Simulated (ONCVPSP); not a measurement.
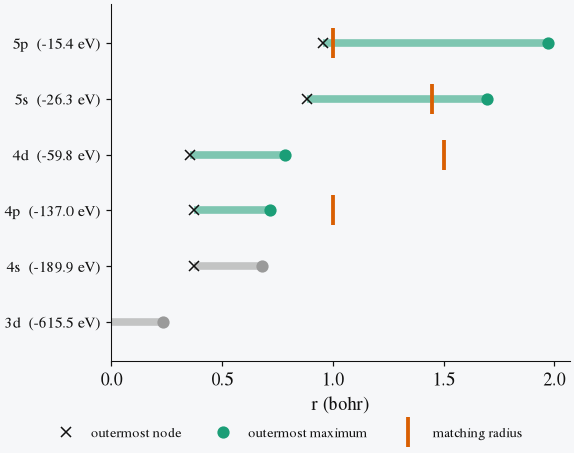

Figure 1. Outer shells of the all-electron reference atom: each bar runs from the outermost node (or the nucleus) to the outermost maximum of u(r); the tick is the radius chosen for the pseudo-wave. Shells without a tick have no pseudo-wave of their own. Levels, nodes and maxima are from ld1.x, scalar-relativistic.

- Radii against the shells: 4p: 1.00 bohr, outside the maximum; 4d: 1.50 bohr, outside the maximum; 5s: 1.45 bohr, between node and maximum; 5p: 1.00 bohr, between node and maximum.

## Pseudopotential generation, with input and output: I

Iodine (I, Z = 53), core [Ar] 3d10 4s2, reference valence 4p6 4d10 5s2 5p4 (an ion of charge +1), valence charge 23. Computed at this level: ONCV potential, PBEsol, scalar-relativistic, made with ONCVPSP 4.0.1.

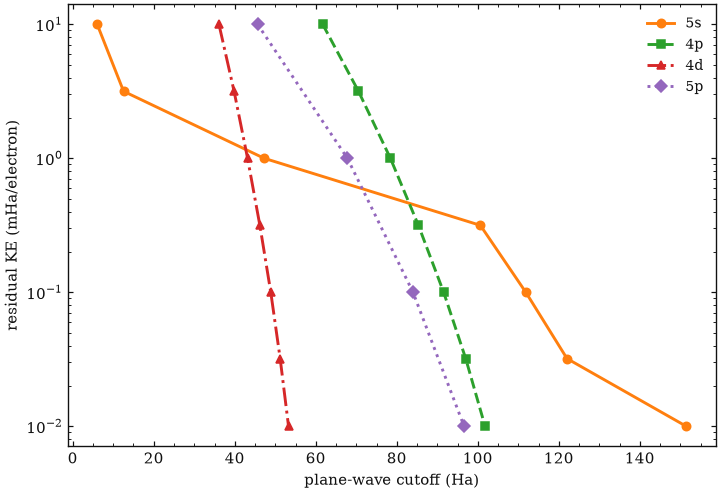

Figure 2. Residual kinetic energy of the pseudo-waves (the first of each channel, and further valence shells) beyond the plane-wave cutoff, as the generator prints it.

- Hardest wave at 1 mHa per electron: 4p, with rc = 1.00 bohr and qcut = 15.4 1/bohr. The optimisation minimises, but can't always remove, the kinetic energy above qcut²/2 = 118.6 Ha, and a larger rc would as a rule soften the wave at some cost in transferability.
- Cutoffs for 1 mHa per electron: 4p: 78 Ha; 5p: 68 Ha; 5s: 47 Ha; 4d: 43 Ha.
- Cutoffs for the occupied states: 78 Ha for 1 mHa and 112 Ha for 0.1 mHa per electron. The first is set by 4p. The potential isn't sound: its ghost test gives GHOST(-) flagged for s at -172.0 eV; GHOST(+) flagged for s at 186.9 eV.

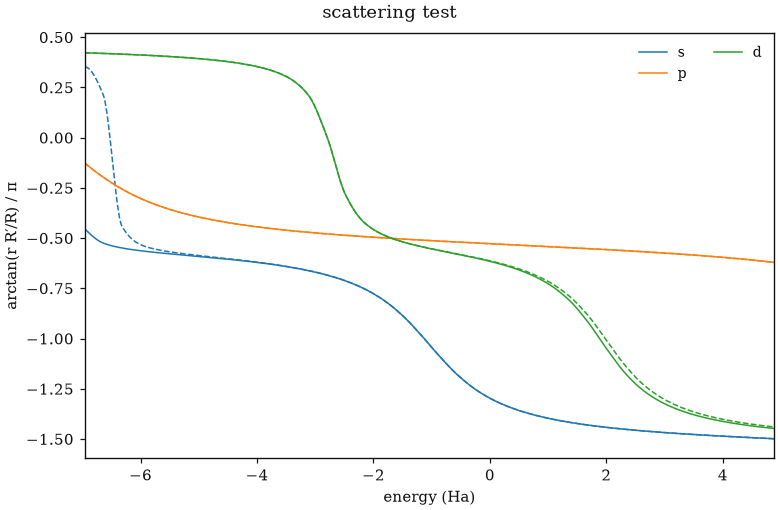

Figure 3. Unwrapped phase arctan(r R′/R) in units of π against energy, all-electron (solid) and pseudo (dashed); the pseudo phase is matched to the all-electron one at the reference energy. Here R(r) is the radial function. Not drawn: f: not judged.

- Ghost states: Going away from the reference energies, the phases part by more than π/2 in: s at about -6.5 Ha (below its reference energy, pseudo phase higher, at the flagged ghost). Such a step is either a state that only one of the two atoms has or an ordinary level shifted in energy. The separate test gives: GHOST(-) flagged for s at -172.0 eV; GHOST(+) flagged for s at 186.9 eV.
- Poles, where the radial function vanishes at the test radius: s: all-electron at -6.8 Ha, pseudo at -6.2 Ha; p: all-electron at -1.8 Ha, pseudo at -1.8 Ha; d: all-electron at -1.7 Ha, pseudo at -1.7 Ha.

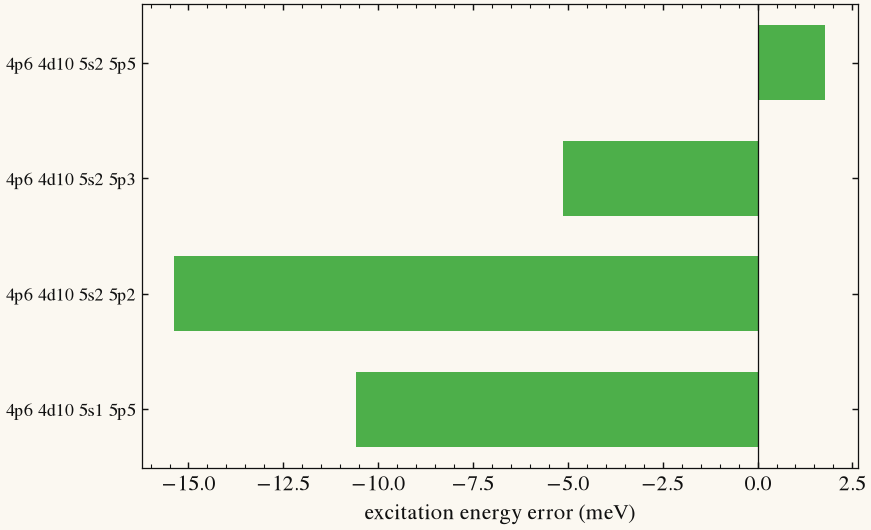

Figure 4. Errors, all-electron minus pseudo, of the energies of valence configurations relative to the unpolarised reference 4p6 4d10 5s2 5p4.

- Worst configuration: 4p6 4d10 5s2 5p2 (charge +3): the error is -15 meV on an all-electron energy of +49.27 eV relative to the reference, or 0.031 %.

These pictures come from the run below.

## Input
```
# ATOM AND REFERENCE CONFIGURATION
# atsym  z   nc   nv     iexc    psfile
  I 53.00    7    4  -116133      upf
#
#   n    l    f
    1    0    2.00
    2    0    2.00
    2    1    6.00
    3    0    2.00
    3    1    6.00
    3    2   10.00
    4    0    2.00
    4    1    6.00
    4    2   10.00
    5    0    2.00
    5    1    4.00
#
# PSEUDOPOTENTIAL AND OPTIMIZATION
# lmax
    2
#
#   l,   rc,      ep,       ncon, nbas, qcut
    0    1.45    0.00    4    9    3.60
    1    1.00    0.00    4    9   15.40
    2    1.50    0.00    4    9   10.80
#
# LOCAL POTENTIAL
# lloc, lpopt,  rc(5),   dvloc0
    4    5    0.85   -1.00
#
# VANDERBILT-KLEINMAN-BYLANDER PROJECTORs
# l, nproj, debl
    0    2    1.00
    1    2    1.60
    2    1    2.30
#
# MODEL CORE CHARGE
# icmod, fcfact, rcfact
    0    0.00    0.00
#
# LOG DERIVATIVE ANALYSIS
# epsh1, epsh2, depsh
   -7.00    5.00    0.04
#
# OUTPUT GRID
# rlmax, drl
    6.00    0.01
#
# TEST CONFIGURATIONS
# ncnf
    4
# nvcnf
#   n    l    f
    4
    4    1    6.00
    4    2   10.00
    5    0    2.00
    5    1    5.00
#
    4
    4    1    6.00
    4    2   10.00
    5    0    2.00
    5    1    3.00
#
    4
    4    1    6.00
    4    2   10.00
    5    0    2.00
    5    1    2.00
#
    4
    4    1    6.00
    4    2   10.00
    5    0    1.00
    5    1    5.00
#
```

Launched with:
```bash
oncvpsp.x < I.dat > I.out
```

## Log (extracts)
```
ONCVPSP  (Optimized Norm-Conservinng Vanderbilt PSeudopotential)
scalar-relativistic version 4.0.1

#   n    l    f        energy (Ha)
    1    0    2.00    -1.2119325E+03
    2    0    2.00    -1.8755630E+02
    2    1    6.00    -1.6840032E+02
    3    0    2.00    -3.8127772E+01
    3    1    6.00    -3.1921210E+01
    3    2   10.00    -2.2620374E+01
    4    0    2.00    -6.9790220E+00
    4    1    6.00    -5.0328541E+00
    4    2   10.00    -2.1959181E+00
    5    0    2.00    -9.6678360E-01
    5    1    4.00    -5.6510435E-01

Reference configufation results
  iterations    25
  all-electron total energy (Ha)   -7.11301643D+03

Begin loop to  construct optimized pseudo wave functions
and semi-local pseudopoentials for all angular momenta

   Wellstate for l =  0  n =  6
     eigenvalue =   0.0332
     asymptotic potential =   0.5332
     half-point radius =  4.5738

Calculating optimized projector #   1

 for l=   0

    Fraction of norm inside rc  0.222945
    Optimizing pswf for qcut=   3.60 a_B^-1,  ecut=   6.48 Ha
    Residual kinetic energy error=  7.25D-03 Ha

    Energy error per electron        Cutoff
         Ha          eV             Ha
         0.01000     0.27211        6.03
         0.00100     0.02721       47.26
         0.00010     0.00272      111.86
         0.00001     0.00027      151.47

Calculating optimized projector #   2

 for l=   0

    Fraction of norm inside rc  0.067900
    Optimizing pswf for qcut=   3.60 a_B^-1,  ecut=   6.48 Ha
    Residual kinetic energy error=  7.34D-03 Ha

    Energy error per electron        Cutoff
         Ha          eV             Ha
         0.01000     0.27211        6.12
         0.00100     0.02721        8.78
         0.00010     0.00272       46.56
         0.00001     0.00027      143.44

Calculating optimized projector #   1

 for l=   1

    Fraction of norm inside rc  0.795025
    Optimizing pswf for qcut=  15.39 a_B^-1,  ecut= 118.47 Ha
    Residual kinetic energy error=  9.54D-08 Ha

    Energy error per electron        Cutoff
         Ha          eV             Ha
         0.01000     0.27211       61.71
         0.00100     0.02721       78.43
         0.00010     0.00272       91.58
         0.00001     0.00027      101.80

Calculating optimized projector #   2

 for l=   1

    Fraction of norm inside rc  0.046320
    Optimizing pswf for qcut=  15.39 a_B^-1,  ecut= 118.47 Ha
    Residual kinetic energy error=  2.85D-08 Ha

    Energy error per electron        Cutoff
         Ha          eV             Ha
         0.01000     0.27211       45.63
         0.00100     0.02721       67.81
         0.00010     0.00272       84.01
         0.00001     0.00027       96.62

Calculating optimized projector #   1

 for l=   2

    Fraction of norm inside rc  0.930257
    Optimizing pswf for qcut=  10.80 a_B^-1,  ecut=  58.36 Ha
    Residual kinetic energy error=  6.77D-07 Ha

    Energy error per electron        Cutoff
         Ha          eV             Ha
         0.01000     0.27211       36.10
         0.00100     0.02721       43.16
         0.00010     0.00272       48.89
         0.00001     0.00027       53.28

Construct Vanderbilt / Kleinmman-Bylander projectors

B matrix Hermiticity error, ll=   0
   1   2    7.0494E-05

  Orthonormal projector coefficients  2.3077E+01  7.9888E+00

B matrix Hermiticity error, ll=   1
   1   2    9.5612E-04

  Orthonormal projector coefficients  2.1443E+01  2.4904E+00

Pseudoatom total energy -237.380934

Diagnostic tests using Vanderbilt-Kleinman-Bylander pseudopotentials
  1 or more projectors used as specified by nproj input data

   l    rcore       rmatch      e in        delta e   norm test  slope test

   0   1.4549954   1.4991723  -0.9667836   0.0000019   1.0000715   1.0000512
run_diag: lschvkbbe ERROR   2   1   0  60  3.32164075E-02 -2.01052333E-02
   0   1.4549954   1.4991723   0.0332164  -0.0533216   0.0332166   0.0382463

   1   1.0041228   1.0346101  -5.0328541  -0.0000468   1.0003008   1.0003496
   1   1.0041228   1.0346101  -0.5651044   0.0000396   1.0001966   1.0001691

   2   1.5081673   1.5539585  -2.1959181  -0.0000055   0.9999902   1.0000061

 Testing for bound ghosts
   n   l    E NL Schr. Eq   E Basis Diag.   E Cutoff

       0                       -6.320628    163.36  WARNING - GHOST(-)
   1   0       -0.966782       -0.958299    163.36

   2   1       -5.032901       -5.032851    392.54
   3   1       -0.565065       -0.245480    392.54

   3   2       -2.195924       -2.195916    152.27

 Testing for highly-localized positive-energy ghosts
       l    <radius>/rc     E Basis Diag.   E Cutoff

       0        0.439697        6.870130    163.36  WARNING - GHOST(+)

Test configuration 0

   n   l     f        eae           eps        diff
   1   0  2.0000-1211.93252822
   2   0  2.0000 -187.55630247
   2   1  6.0000 -168.40032005
   3   0  2.0000  -38.12777194
   3   1  6.0000  -31.92120958
   3   2 10.0000  -22.62037444
   4   0  2.0000   -6.97902202
   4   1  6.0000   -5.03285415   -5.03290098   -4.68D-05
   4   2 10.0000   -2.19591812   -2.19592362   -5.49D-06
   5   0  2.0000   -0.96678360   -0.96678171    1.89D-06
   5   1  4.0000   -0.56510435   -0.56506477    3.96D-05

    Total energies and differences
      AE_ref= -7.11301643D+03  AE_tst= -7.11301643D+03  dif=  0.00D+00
      PS_ref= -2.37380934D+02  PS_tst= -2.37380934D+02  dif= -1.71D-13
      PSP excitation error=  1.71D-13

Test configuration 1

   n   l     f        eae           eps        diff
   1   0  2.0000-1211.57615028
   2   0  2.0000 -187.20165624
   2   1  6.0000 -168.04546277
   3   0  2.0000  -37.77400074
   3   1  6.0000  -31.56741932
   3   2 10.0000  -22.26657274
   4   0  2.0000   -6.62701524
   4   1  6.0000   -4.68107549   -4.68029422    7.81D-04
   4   2 10.0000   -1.84517483   -1.84468772    4.87D-04
   5   0  2.0000   -0.64122055   -0.64133975   -1.19D-04
   5   1  5.0000   -0.26083573   -0.26078721    4.85D-05

    Total energies and differences
      AE_ref= -7.11301643D+03  AE_tst= -7.11342622D+03  dif= -4.10D-01
      PS_ref= -2.37380934D+02  PS_tst= -2.37790789D+02  dif= -4.10D-01
      PSP excitation error=  6.57D-05

Test configuration 2

   n   l     f        eae           eps        diff
   1   0  2.0000-1212.33947171
   2   0  2.0000 -187.96004436
   2   1  6.0000 -168.80443787
   3   0  2.0000  -38.52984533
   3   1  6.0000  -32.32331592
   3   2 10.0000  -23.02251521
   4   0  2.0000   -7.37762050
   4   1  6.0000   -5.43097921   -5.43219919   -1.22D-03
   4   2 10.0000   -2.59208297   -2.59278645   -7.03D-04
   5   0  2.0000   -1.32595352   -1.32576932    1.84D-04
   5   1  3.0000   -0.90141679   -0.90143771   -2.09D-05

    Total energies and differences
      AE_ref= -7.11301643D+03  AE_tst= -7.11228570D+03  dif=  7.31D-01
      PS_ref= -2.37380934D+02  PS_tst= -2.36650019D+02  dif=  7.31D-01
      PSP excitation error= -1.88D-04

Test configuration 3

   n   l     f        eae           eps        diff
   1   0  2.0000-1212.78965974
   2   0  2.0000 -188.40539312
   2   1  6.0000 -169.25034529
   3   0  2.0000  -38.97261418
   3   1  6.0000  -32.76613309
   3   2 10.0000  -23.46539703
   4   0  2.0000   -7.81495182
   4   1  6.0000   -5.86755070   -5.87028906   -2.74D-03
   4   2 10.0000   -3.02566510   -3.02727518   -1.61D-03
   5   0  2.0000   -1.71113664   -1.71068635    4.50D-04
   5   1  2.0000   -1.26272908   -1.26287587   -1.47D-04

    Total energies and differences
      AE_ref= -7.11301643D+03  AE_tst= -7.11120578D+03  dif=  1.81D+00
      PS_ref= -2.37380934D+02  PS_tst= -2.35569722D+02  dif=  1.81D+00
      PSP excitation error= -5.65D-04

Test configuration 4

   n   l     f        eae           eps        diff
   1   0  2.0000-1211.98467261
   2   0  2.0000 -187.60788613
   2   1  6.0000 -168.45164472
   3   0  2.0000  -38.18014411
   3   1  6.0000  -31.97353322
   3   2 10.0000  -22.67266469
   4   0  2.0000   -7.03035363
   4   1  6.0000   -5.08371051   -5.07668335    7.03D-03
   4   2 10.0000   -2.24474990   -2.24016071    4.59D-03
   5   0  1.0000   -0.99436014   -0.99488704   -5.27D-04
   5   1  5.0000   -0.58679537   -0.58660716    1.88D-04

    Total energies and differences
      AE_ref= -7.11301643D+03  AE_tst= -7.11261181D+03  dif=  4.05D-01
      PS_ref= -2.37380934D+02  PS_tst= -2.36975923D+02  dif=  4.05D-01
      PSP excitation error= -3.89D-04
```

## Key numbers

- outcome: generated, with a ghost state
- cutoffs needed: 78 Ha and 112 Ha (the cutoffs at which the residual kinetic energy of the hardest occupied pseudo-wave falls to 1 and 0.1 mHa per electron)
- ghost test: GHOST(-) flagged for s at -172.0 eV; GHOST(+) flagged for s at 186.9 eV
- largest excitation error: -15 meV (all-electron minus pseudo) for 4p6 4d10 5s2 5p2, out of 4 test configurations
- range over which the phases arctan(r R′/R) at the test radius agree within 0.05 rad (a looser test near the poles than one of phase shifts): s: from about -5.7 Ha upwards; p: over the whole range computed; d: up to about 1.2 Ha; f: not judged, local potential alone
- hardware: 1 CPU thread, shared host
- wall time: 4.5 s

## Notes

The potential has a bound ghost state, so it can't be used as it stands.
